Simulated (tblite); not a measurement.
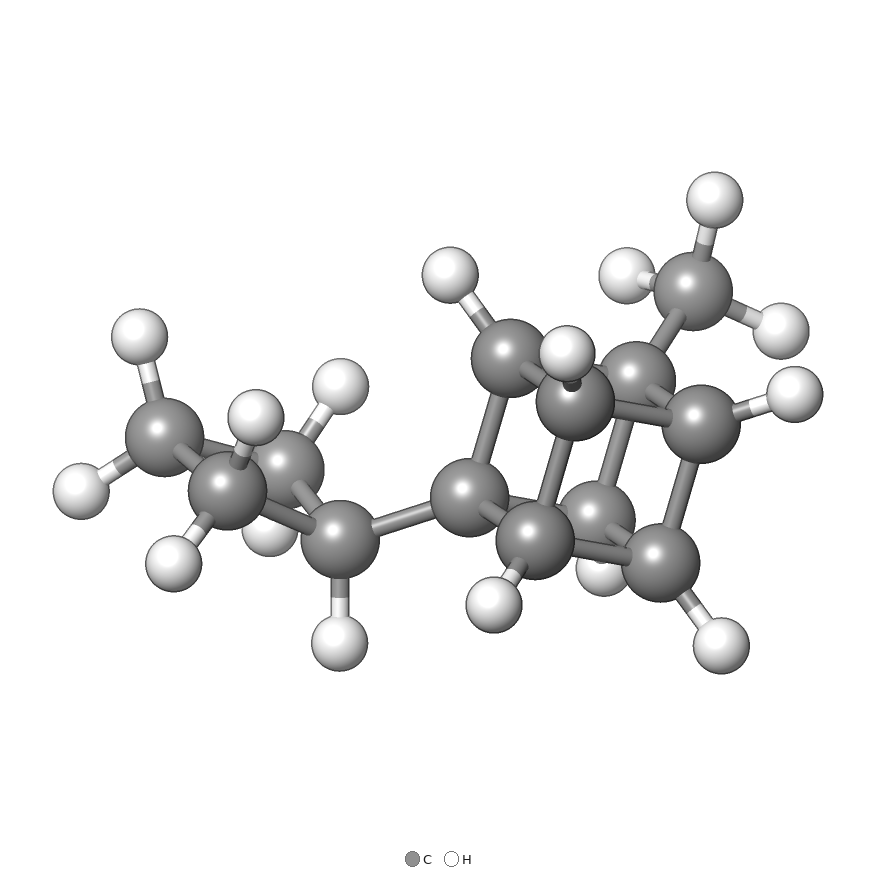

The computed structure is the end point of a GFN2-xTB optimisation. A GFN2-xTB frequency run at this geometry shows a minimum.

Give the structural formula.

SMILES: C[C@]12[C@H]3[C@@H]4[C@@H]5[C@H]3[C@H]1[C@]5(C1CCC1)[C@@H]42

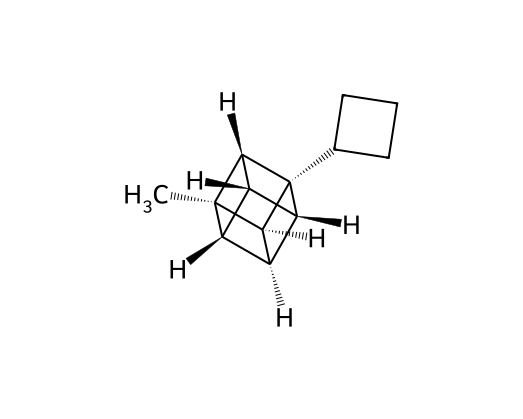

Run time: the GFN2-xTB harmonic vibrations run behind this (29 atoms in its input) took 1.4 s of wall time on 2 threads of Intel Xeon 6975P-C, with a peak memory of 0.18 GiB. The host was shared with other jobs.
